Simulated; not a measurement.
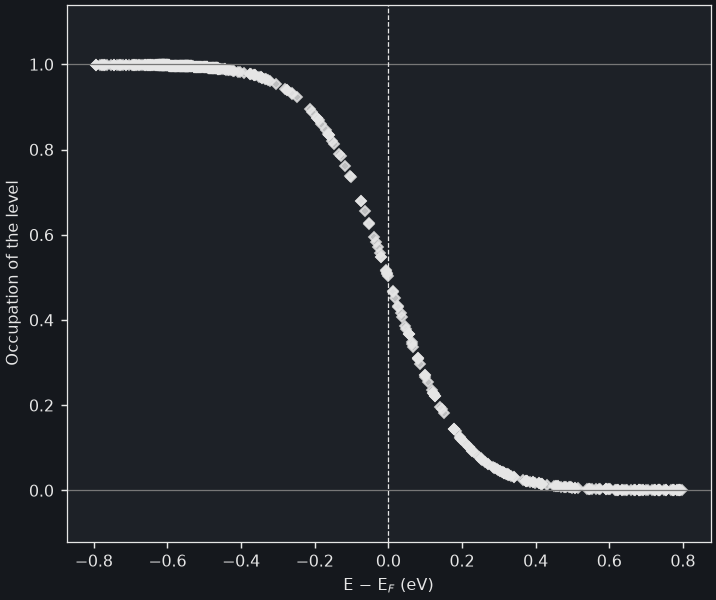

Occupations of the one-electron levels of the k mesh against their energy, from a run on EuLu, space group Pm-3m (No. 221), 2 atoms in the cell, with the program.

### Which smearing scheme was used (Fermi-Dirac, Gaussian, Methfessel-Paxton or cold), and about what width?

Fermi-Dirac smearing with a width of 0.1 eV. The occupations stay between 0 and 1 and have long exponential tails; the slope at the Fermi level is 1/(4 × width).

Run time: the run behind this (2 atoms in its input) took 2.3 min on one thread of Arm Neoverse V1. The host was shared with other jobs. The program was a development build.
